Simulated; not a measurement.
**Run report: GeHCl2F, geometry relaxation**

System: GeHCl2F.
Method: RKS BLYP-D4/def2-mTZVP.

The input holds or restrains some coordinates. It belongs to a series of runs on one base structure; here: pulled along the bonds that form and break, towards end B. Figures and captions count atoms from 1; the log counts them from 0 in places.

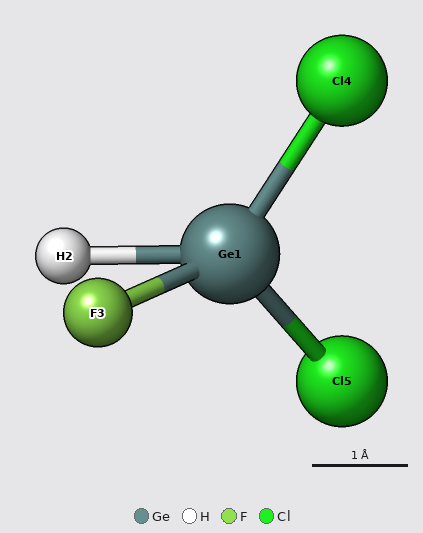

Fig. 1: The structure as given in the input (ball-and-stick view, seen at a tilt; atoms are numbered from 1 in the order of the input). Sticks mark near contacts.

### Summary

| quantity | value |
| --- | --- |
| outcome | converged under the restraints of the input |
| total energy | −84302.3655 eV |
| mean-field energy | −84302.0934 eV |
| largest force (length of the vector) at the end, held atoms and coordinates included | 0.536 eV/Å |
| hardware | 4 threads of Arm Neoverse V2, 24 GiB of memory available, shared host |
| wall time | 10 s (CPU time 36 s) |
| peak memory | 0.15 GiB |

### Input file
```yaml
crystal:
  periodic: [false, false, false]
  atoms:
    - { symbol: Ge, position_ang: [0.0, 0.0, 0.0] }
    - { symbol: H, position_ang: [0.9646, 0.0, 1.4601] }
    - { symbol: F, position_ang: [1.8114, 0.0, 0.5034] }
    - { symbol: Cl, position_ang: [-1.0456, 1.8115, -0.7393] }
    - { symbol: Cl, position_ang: [-1.0456, -1.8115, -0.7393] }
basis:
  gaussian: { orbitals: def2-mTZVP }
hamiltonian:
  xc: blyp
  dispersion: d4
relax:
  f_tol: 0.15
  max_steps: 25
  restrain:
    - { distance: [1, 2], at: 0.92, k: 30.0 }
    - { distance: [0, 1], at: 2.75, k: 30.0 }
    - { distance: [0, 2], at: 2.88, k: 30.0 }
```

Launch command:
```bash
dft run input.yaml --threads 4 --pin off --max-ram 5120MiB --backend cpu --events-out ev --progress --plain --runs-dir out
```

### The program's output
```
The last accepted step is kept in [file] (removed where the run ends without a failure and the disk answers)
Engine: dft, aarch64-unknown-linux-gnu
Functional definition: BLYP
  parameter beta = 0.0042
  parameter a = 0.04918
  parameter b = 0.132
  parameter c = 0.2533
  parameter d = 0.349
  exchange = b88_x(beta = beta)
  correlation = lyp_c(a = a, b = b, c = c, d = d)
988 factors; their error is unknown
mean field evaluation 1: about -84296.3412 eV, gradient 4.9e1 eV
mean field evaluation 2: about -84264.1397 eV, gradient 1.5e2 eV
mean field evaluation 4: about -84299.3698 eV, gradient 1.3e1 eV
mean field evaluation 8: about -84299.8296 eV, gradient 7.2e-2 eV
mean field evaluation 16: about -84299.8081 eV, gradient 3.3e-5 eV
mean field -84299.80806374 eV, -3097.9608058801 hartree, gradient 3.3e-5 eV, S^2 0.000000; 0 other end points of the search recorded, 0 dependent functions left out
the calculation of the forces begins
reference -84299.80839520 eV, -3097.9608180610 hartree; 38, 38 occupied and 64, 64 virtual orbitals, 988 factors
relax step   1: F+E_penalty+E_count = -84300.08096684 eV  Δ(F+E_penalty+E_count) = +0.000e0 eV  max|allowed force component| = 3.398e0 eV/Å  E_restraint = 31.91839536 eV  max|allowed force component, restraints' pulls added| = 4.824e1 eV/Å  Δτ_max = 0.0000 Å  (28 SCF iters, accepted)
  distance H 1 - F 2 = 1.2776 Å
  distance Ge 0 - H 1 = 1.7500 Å
  distance Ge 0 - F 2 = 1.8800 Å
these checks for a lower state are left out or cut short: starts, cluster_reference, orbital_swaps, neighbouring_geometries, increment
988 factors; their error is unknown
mean field -84299.87667099 eV, -3097.9633271502 hartree, gradient 2.1e-5 eV, S^2 0.000000; 0 other end points of the search recorded, 0 dependent functions left out
[... from here on the field's lines of each further geometry are left out, up to the last ...]
relax step   2: F+E_penalty+E_count = -84300.15649104 eV  Δ(F+E_penalty+E_count) = -7.552e-2 eV  max|allowed force component| = 2.706e0 eV/Å  E_restraint = 17.29526935 eV  max|allowed force component, restraints' pulls added| = 3.363e1 eV/Å  Δτ_max = 0.1927 Å  (37 SCF iters, accepted)
relax step   3: F+E_penalty+E_count = -84300.31375081 eV  Δ(F+E_penalty+E_count) = -1.573e-1 eV  max|allowed force component| = 3.349e0 eV/Å  E_restraint = 6.49240541 eV  max|allowed force component, restraints' pulls added| = 1.866e1 eV/Å  Δτ_max = 0.1949 Å  (36 SCF iters, accepted)
relax step   4: F+E_penalty+E_count = -84301.02680738 eV  Δ(F+E_penalty+E_count) = -7.131e-1 eV  max|allowed force component| = 2.899e0 eV/Å  E_restraint = 0.52878386 eV  max|allowed force component, restraints' pulls added| = 5.408e0 eV/Å  Δτ_max = 0.1949 Å  (35 SCF iters, accepted)
relax step   5: F+E_penalty+E_count = -84301.97936818 eV  Δ(F+E_penalty+E_count) = -9.526e-1 eV  max|allowed force component| = 9.194e-1 eV/Å  E_restraint = 0.01848219 eV  max|allowed force component, restraints' pulls added| = 7.558e-1 eV/Å  Δτ_max = 0.1944 Å  (35 SCF iters, accepted)
relax step   6: F+E_penalty+E_count = -84302.23155060 eV  Δ(F+E_penalty+E_count) = -2.522e-1 eV  max|allowed force component| = 4.480e-1 eV/Å  E_restraint = 0.00652490 eV  max|allowed force component, restraints' pulls added| = 4.480e-1 eV/Å  Δτ_max = 0.1950 Å  (33 SCF iters, accepted)
relax step   7: F+E_penalty+E_count = -84302.27377415 eV  Δ(F+E_penalty+E_count) = -4.222e-2 eV  max|allowed force component| = 7.987e-1 eV/Å  E_restraint = 0.00807441 eV  max|allowed force component, restraints' pulls added| = 3.969e-1 eV/Å  Δτ_max = 0.1948 Å  (35 SCF iters, accepted)
relax step   8: F+E_penalty+E_count = -84302.34538004 eV  Δ(F+E_penalty+E_count) = -7.161e-2 eV  max|allowed force component| = 4.432e-1 eV/Å  E_restraint = 0.00617528 eV  max|allowed force component, restraints' pulls added| = 1.756e-1 eV/Å  Δτ_max = 0.1921 Å  (33 SCF iters, accepted)
relax step   9: F+E_penalty+E_count = -84302.35305999 eV  Δ(F+E_penalty+E_count) = -7.680e-3 eV  max|allowed force component| = 4.740e-1 eV/Å  E_restraint = 0.00559758 eV  max|allowed force component, restraints' pulls added| = 1.075e-1 eV/Å  Δτ_max = 0.0441 Å  (29 SCF iters, accepted)
relax step  10: F+E_penalty+E_count = -84302.36293024 eV  Δ(F+E_penalty+E_count) = -9.870e-3 eV  max|allowed force component| = 4.212e-1 eV/Å  E_restraint = 0.01581958 eV  max|allowed force component, restraints' pulls added| = 8.522e-1 eV/Å  Δτ_max = 0.1950 Å  (34 SCF iters, rejected (line search))
relax step  11: F+E_penalty+E_count = -84302.36238410 eV  Δ(F+E_penalty+E_count) = -9.324e-3 eV  max|allowed force component| = 5.100e-1 eV/Å  E_restraint = 0.00459263 eV  max|allowed force component, restraints' pulls added| = 2.234e-1 eV/Å  Δτ_max = 0.0954 Å  (30 SCF iters, accepted)
the calculation of the forces begins
reference -84302.09342445 eV, -3098.0447913372 hartree; 38, 38 occupied and 64, 64 virtual orbitals, 988 factors
relax step  12: F+E_penalty+E_count = -84302.36517732 eV  Δ(F+E_penalty+E_count) = -2.793e-3 eV  max|allowed force component| = 5.352e-1 eV/Å  E_restraint = 0.00479171 eV  max|allowed force component, restraints' pulls added| = 1.046e-2 eV/Å  Δτ_max = 0.0476 Å  (30 SCF iters, accepted)
  distance H 1 - F 2 = 0.9360 Å
  distance Ge 0 - H 1 = 2.7567 Å
  distance Ge 0 - F 2 = 2.8757 Å
988 factors; their error is unknown
mean field evaluation 128: about -84302.0931 eV, gradient 9.6e-5 eV
```

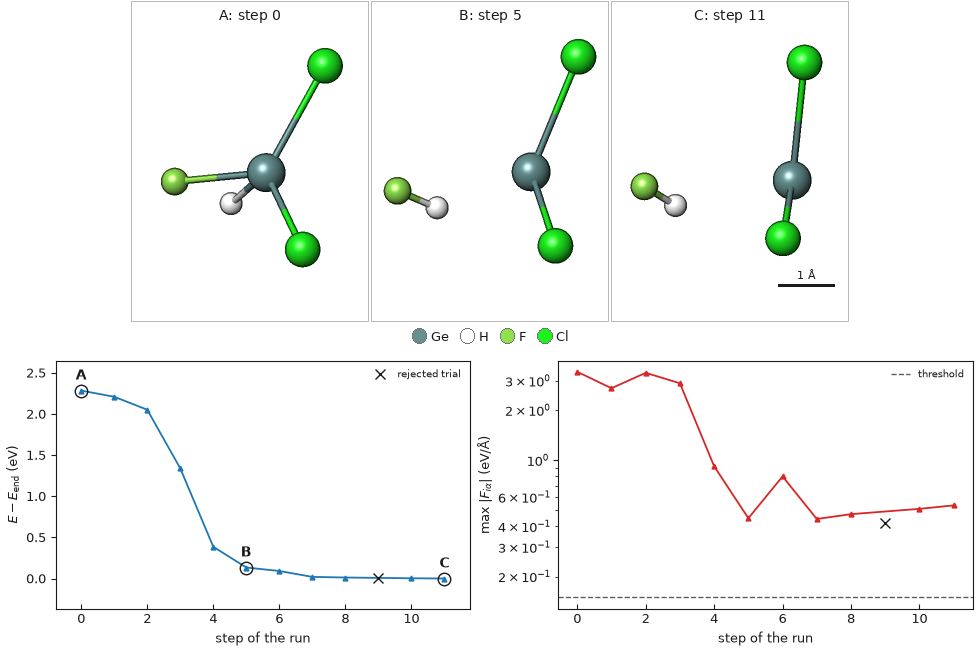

Fig. 2: Frames of the restrained relaxation (ball-and-stick view, seen at a tilt) above the curves, on which the letters mark them (the first geometry is step 0 here and step 1 in the log).

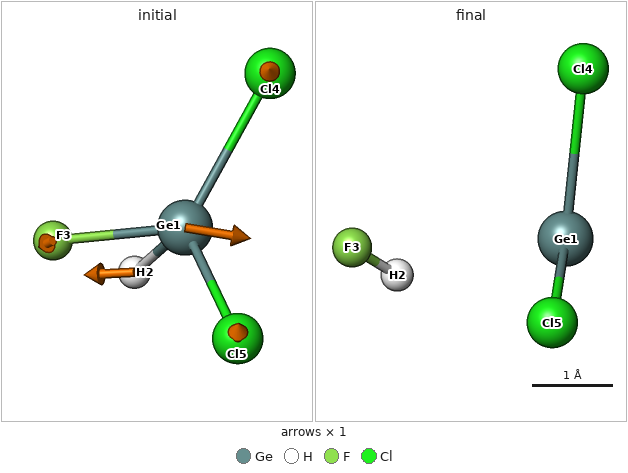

Fig. 3: Before (left) and after (right) the restrained relaxation, at one scale (ball-and-stick view, seen at a tilt). The orange arrows give the displacements, at true length. The atom that moves furthest after the best rigid fit is Ge1 (0.85 Å). By element the largest moves are Ge 0.85 Å, H 0.70 Å, Cl 0.35 Å, F 0.33 Å. Distances before and after: Ge1–H2 1.750 → 2.757 Å, Ge1–F3 1.880 → 2.876 Å, H2–F3 1.278 → 0.936 Å, Ge1–Cl4 2.218 → 2.238 Å. New bonds form: H2–F3 (1.28 → 0.94 Å). Bonds break: Ge1–F3 (1.88 → 2.88 Å), Ge1–H2 (1.75 → 2.76 Å). Among the angles that change: Cl4–Ge1–Cl5 109.5° → 101.6°. Over 11 geometry steps the energy falls by 2.284 eV. Largest force component: 3.4 eV/Å at the start, 0.54 eV/Å at the end. The line search rejected the trial step at point 9 (counted from 0) and went back. (Atoms are counted from 1 in the order of the input.)

```
mean field -84302.09309233 eV, -3098.0447791322 hartree, gradient 1.2e-5 eV, S^2 0.000000; 1 other end points of the search recorded, 0 dependent functions left out
the calculation of the forces begins
reference -84302.09342445 eV, -3098.0447913372 hartree; 38, 38 occupied and 64, 64 virtual orbitals, 988 factors
Total energy: -84302.36550943 eV, -3098.0547902759 hartree
Atom 0 at    -0.793910    -0.000001     0.296508 Å, force    -0.061236    -0.000001    -0.073866 eV/Å
Atom 1 at     1.635550     0.000003     1.599216 Å, force    -0.031912     0.000003     0.535176 eV/Å
Atom 2 at     2.044669    -0.000002     0.757341 Å, force     0.085334    -0.000002    -0.462505 eV/Å
Atom 3 at    -1.100754     1.734655    -1.084082 Å, force     0.003907     0.002683     0.000597 eV/Å
Atom 4 at    -1.100755    -1.734655    -1.084084 Å, force     0.003907    -0.002683     0.000598 eV/Å
Dipole moment:     0.034919     0.000001     0.817122 e Å
```

### Trajectory as extended XYZ (Å, eV, eV/Å), 12 frames, from step=1 to step=12
```
5
Properties=species:S:1:pos:R:3:forces:R:3 step=1 energy=-84300.08097
Ge    0.0000    0.0000    0.0000   -2.7961   0.0000   1.7335
H     0.9646    0.0000    1.4601   -0.9417   0.0000   0.1663
F     1.8114    0.0000    0.5034    3.3983   0.0000  -0.7218
Cl   -1.0456    1.8115   -0.7393    0.1697   0.2097  -0.5890
Cl   -1.0456   -1.8115   -0.7393    0.1697  -0.2097  -0.5890
5
Properties=species:S:1:pos:R:3:forces:R:3 step=2 energy=-84300.15649
Ge   -0.1595    0.0000   -0.1082    0.0676   0.0000   2.7062
H     1.0670    0.0000    1.5208    1.1935   0.0000  -2.2369
F     1.8786    0.0000    0.5670    0.4215   0.0000   1.9219
Cl   -1.0507    1.8208   -0.7474   -0.8413   1.5503  -1.1956
Cl   -1.0507   -1.8208   -0.7474   -0.8413  -1.5503  -1.1956
5
Properties=species:S:1:pos:R:3:forces:R:3 step=3 energy=-84300.31375
Ge   -0.3255    0.0000   -0.2104    2.2613   0.0000   3.2905
H     1.1954    0.0000    1.5387    2.4731   0.0000  -3.2459
F     1.9423    0.0000    0.6773   -1.2279   0.0000   3.3493
Cl   -1.0637    1.8414   -0.7604   -1.7533   3.0598  -1.6970
Cl   -1.0637   -1.8414   -0.7604   -1.7533  -3.0598  -1.6970
5
Properties=species:S:1:pos:R:3:forces:R:3 step=4 energy=-84301.02681
Ge   -0.4862    0.0000   -0.2962    2.6713   0.0000   2.8918
H     1.3903    0.0000    1.5347   -1.0108   0.0000   1.0850
F     2.0052    0.0000    0.8511    1.6610   0.0000  -0.8948
Cl   -1.1122    1.9175   -0.8024   -1.6607   2.8988  -1.5410
Cl   -1.1122   -1.9175   -0.8024   -1.6607  -2.8988  -1.5410
5
Properties=species:S:1:pos:R:3:forces:R:3 step=5 energy=-84301.97937
Ge   -0.4871    0.0000   -0.2109    0.5236   0.0000   0.9194
H     1.5197    0.0000    1.6274   -0.2097   0.0000   0.3670
F     2.1445    0.0000    0.9295    0.5470   0.0000  -0.2522
Cl   -1.2461    1.9760   -0.9305   -0.4305   0.1074  -0.5171
Cl   -1.2461   -1.9760   -0.9305   -0.4305  -0.1074  -0.5171
5
Properties=species:S:1:pos:R:3:forces:R:3 step=6 energy=-84302.23155
Ge   -0.4763    0.0000   -0.0670   -0.4226   0.0000  -0.0810
H     1.6325    0.0000    1.7000   -0.0437   0.0000   0.2558
F     2.2183    0.0000    0.9647    0.3150   0.0000  -0.1665
Cl   -1.3448    1.8645   -1.0564    0.0756  -0.4480  -0.0042
Cl   -1.3448   -1.8645   -1.0564    0.0756   0.4480  -0.0042
5
Properties=species:S:1:pos:R:3:forces:R:3 step=7 energy=-84302.27377
Ge   -0.4907    0.0000    0.0711   -0.7987   0.0000  -0.6779
H     1.7089    0.0000    1.7378   -0.0862   0.0000   0.3669
F     2.2553    0.0000    0.9755    0.3143   0.0000  -0.2965
Cl   -1.3944    1.7008   -1.1497    0.2853  -0.1832   0.3037
Cl   -1.3944   -1.7008   -1.1497    0.2853   0.1832   0.3037
5
Properties=species:S:1:pos:R:3:forces:R:3 step=8 energy=-84302.34538
Ge   -0.6526    0.0000    0.1744   -0.2567   0.0000  -0.1202
H     1.6696    0.0000    1.6677   -0.0841   0.0000   0.4432
F     2.1436    0.0000    0.8593    0.2211   0.0000  -0.3981
Cl   -1.2379    1.7553   -1.1082    0.0599  -0.1230   0.0375
Cl   -1.2379   -1.7553   -1.1082    0.0599   0.1230   0.0375
5
Properties=species:S:1:pos:R:3:forces:R:3 step=9 energy=-84302.35306
Ge   -0.6843    0.0000    0.2051   -0.2018   0.0000  -0.0860
H     1.6642    0.0000    1.6537   -0.0811   0.0000   0.4740
F     2.1223    0.0000    0.8367    0.1972   0.0000  -0.4269
Cl   -1.2087    1.7474   -1.1053    0.0429  -0.0734   0.0195
Cl   -1.2087   -1.7474   -1.1053    0.0429   0.0734   0.0195
5
Properties=species:S:1:pos:R:3:forces:R:3 step=10 energy=-84302.36293 accepted=F
Ge   -0.8313    0.0000    0.3332   -0.0680   0.0000  -0.4212
H     1.6396    0.0000    1.5919    0.1028   0.0000   0.3196
F     2.0307    0.0000    0.7366   -0.0745   0.0000  -0.2323
Cl   -1.0771    1.7331   -1.0884    0.0199  -0.1307   0.1669
Cl   -1.0771   -1.7331   -1.0885    0.0199   0.1307   0.1669
5
Properties=species:S:1:pos:R:3:forces:R:3 step=11 energy=-84302.36238
Ge   -0.7549    0.0000    0.2692   -0.1206   0.0000  -0.1243
H     1.6445    0.0000    1.6178   -0.0461   0.0000   0.5100
F     2.0728    0.0000    0.7851    0.1193   0.0000  -0.4474
Cl   -1.1388    1.7404   -1.0936    0.0237  -0.0494   0.0309
Cl   -1.1388   -1.7404   -1.0936    0.0237   0.0494   0.0309
5
Properties=species:S:1:pos:R:3:forces:R:3 step=12 energy=-84302.36518
Ge   -0.7939    0.0000    0.2965   -0.0612   0.0000  -0.0739
H     1.6356    0.0000    1.5992   -0.0319   0.0000   0.5352
F     2.0447    0.0000    0.7573    0.0853   0.0000  -0.4625
Cl   -1.1008    1.7347   -1.0841    0.0039   0.0027   0.0006
Cl   -1.1008   -1.7347   -1.0841    0.0039  -0.0027   0.0006
```
